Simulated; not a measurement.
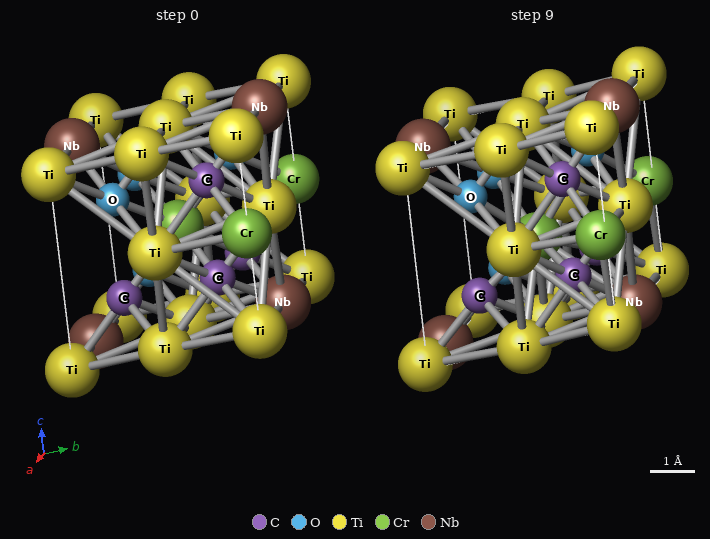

The structure of crystalline Ti₅NbCr₂C₄O₄ (a generated structure, set up in P1) (coarse preliminary run) before (left) and after (right) a relaxation, at one scale.

A ball-and-stick model of the cell of the calculation, reduced to other axes (origin shifted), seen slightly off an axis. Lengths and directions refer to the drawn axes.

Case: elements placed on the rock salt lattice at random.

Level of theory: DFT PBE, scalar-relativistic, plane waves, PAW.

Input file:
```yaml
crystal:
  lattice:
    - [-4.30825, 4.30825, 0.0]
    - [-4.30825, 0.0, 4.30825]
    - [0.0, 4.30825, 4.30825]
  atoms:
    - { symbol: C, position: [0.7518831992, 0.7555288847, 0.7405652502] }
    - { symbol: C, position: [0.2486056723, 0.7496698299, 0.748669493] }
    - { symbol: C, position: [0.7471205876, 0.2461757385, 0.7529863735] }
    - { symbol: C, position: [0.7475765646, 0.7595364908, 0.2482377635] }
    - { symbol: O, position: [0.2558632252, 0.2429241674, 0.7496976216] }
    - { symbol: O, position: [0.2408713941, 0.7529397012, 0.2456419555] }
    - { symbol: O, position: [0.7531926193, 0.2471106536, 0.2498089231] }
    - { symbol: O, position: [0.249354386, 0.2499703127, 0.2501009824] }
    - { symbol: Ti, position: [0.9896167979, 0.0068463804, 0.9992940609] }
    - { symbol: Ti, position: [0.5052503147, 0.003519545, 0.9943258966] }
    - { symbol: Ti, position: [0.0020983173, 0.9993712821, 0.4966682218] }
    - { symbol: Ti, position: [0.501685057, 0.9980576254, 0.5032264035] }
    - { symbol: Ti, position: [0.4978145691, 0.5002206677, 0.5034639849] }
    - { symbol: Cr, position: [0.9949470518, 0.5102220485, 0.9979497013], spin: 3.0 }
    - { symbol: Cr, position: [0.5036022307, 0.5021674808, 0.9999639661], spin: 3.0 }
    - { symbol: Nb, position: [2.80963e-05, 0.5000652894, 0.5038862711] }
  symmetry: { detect: false }
basis:
  ecutwfc: 420
kpoints:
  mp_grid: { grid: [3, 3, 3], shift: [0.0, 0.0, 0.0] }
hamiltonian:
  xc: pbe
scf:
  occupations: { method: gaussian, width: 0.1 }
  lower_state_search: "off"
output:
  forces: true
  stress: true
  eigenvalues: true
  populations: true
magnetization:
  spin_polarized: true
relax:
  adjacent_minimum: "off"
  f_tol: 0.04
  max_steps: 50
  cell: { stress_tol: 0.3 }
```

Command:
```bash
dft run input.yaml --threads 4 --pin off --max-ram 9216MiB --backend cpu --events-out ev --progress --plain --runs-dir out
```

**What changed between the two?**

The atom that moves furthest relative to the cell is Cr15 (0.32 Å roughly along [1 1 −3]). By element the largest moves are Cr 0.32 Å, Ti 0.13 Å, Nb 0.12 Å, C 0.09 Å, O 0.08 Å. Cell: a 6.093 → 6.098 Å (+0.1 %), b 6.093 → 6.132 Å (+0.7 %), c 6.093 → 6.117 Å (+0.4 %), α 60.0° → 59.6°, γ 60.0° → 60.1°. Volume +0.9 %. Among the contacts that change: Ti13–Cr15 3.049 → 2.714 Å, Ti11–Cr14 3.018 → 2.700 Å, Ti12–Cr15 3.024 → 2.708 Å, Cr15–Nb16 3.024 → 2.715 Å. Among the angles between lasting bonds that change: Cr14–C1–Cr15 88.5° → 102.6°, C1–Cr15–O8 178.0° → 163.9°, C1–Cr15–C2 89.6° → 101.8°. The space group stays P1 (No. 1). The energy falls by 122 meV per atom in 5 accepted moves (9 points after the start). Largest force component: 2 eV/Å at the start, 0.012 eV/Å at the end. Pressure: −0.71 GPa at the start and 0.04 GPa at the end. The line search rejected the trial steps at points 4, 6, 7 of the run. At 1 point the geometry stayed and the basis and grid were re-selected for the new cell (energy shift of 0.3 meV per atom at most each time). Cost: 3.2 min on 4 threads of AMD EPYC 7R43 64-Core Processor (Zen 3), on a shared host, peak memory 0.93 GiB.
